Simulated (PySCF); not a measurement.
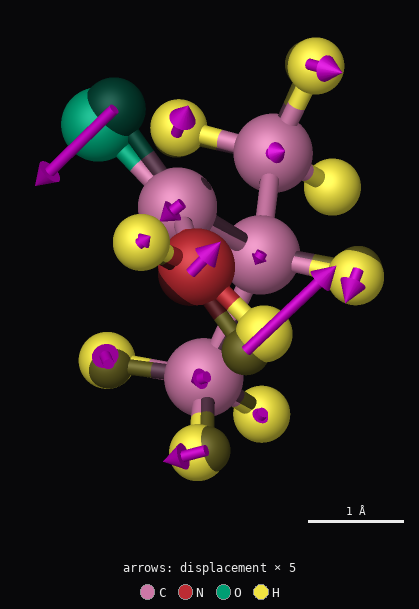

A relaxation of C4H9NO. The starting structure is drawn faded, the final one solid; purple arrows show the displacements, magnified 5 times. The two geometries are superimposed by the best rigid fit.

A ball-and-stick model, seen from a free direction.

The start comes from MMFF94s.

These are results of PBE0-D3(BJ)/def2-SVP geometry optimisation, gas phase (PySCF), not measurements. 

> What did the optimiser do to the structure, and how much energy did it gain?

The largest move after the best rigid fit is that of an H atom, 0.27 Å. By element the largest moves are H 0.27 Å, O 0.26 Å, N 0.10 Å, C 0.06 Å. Some distances before and after: C–O 1.225 → 1.214 Å, C–H 1.097 → 1.105 Å, C–C 1.526 → 1.520 Å. Over 6 geometry steps the energy falls by 0.69 kcal/mol. Largest force component: 0.72 eV/Å at the start, 0.016 eV/Å at the end. The run took of the order of 40 core-seconds on a shared host.
